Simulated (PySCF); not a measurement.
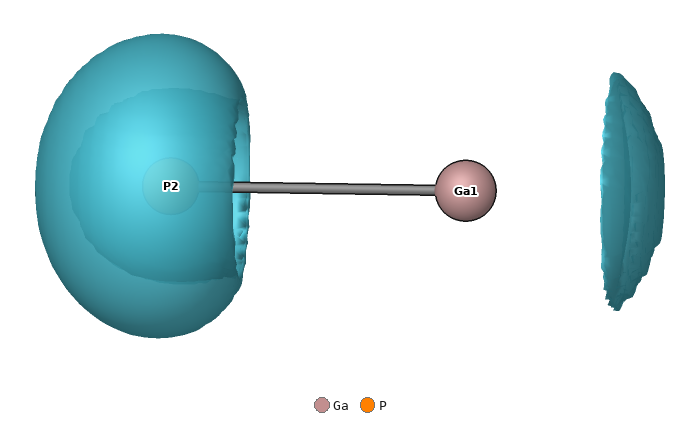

GaP (charge +1, quartet). Isosurface of the ELF at 0.85 (cyan), seen from one side. Core shells and regions of very low density are left out.

Computed with PBE0/cc-pVDZ(-PP), non-relativistic Hamiltonian with scalar-relativistic core potentials where named, at a bond length of 2.704 Å in PySCF.

```xyz
2

Ga    0.0000    0.0000   -0.8384
P     0.0000    0.0000    1.8656
```

> Identify the bonds, lone pairs and shells in this picture.

At this value the surface marks out one ring or bowl of non-bonding electrons around P and one lobe on Ga, pointing away from the bonds (non-bonding electrons).

Values along some short contacts:
Ga–P (2.70 Å): the ELF peaks at about 0.80 in the valence shell of P, 1.0 Å from its nucleus, and is about 0.55 at the midpoint.
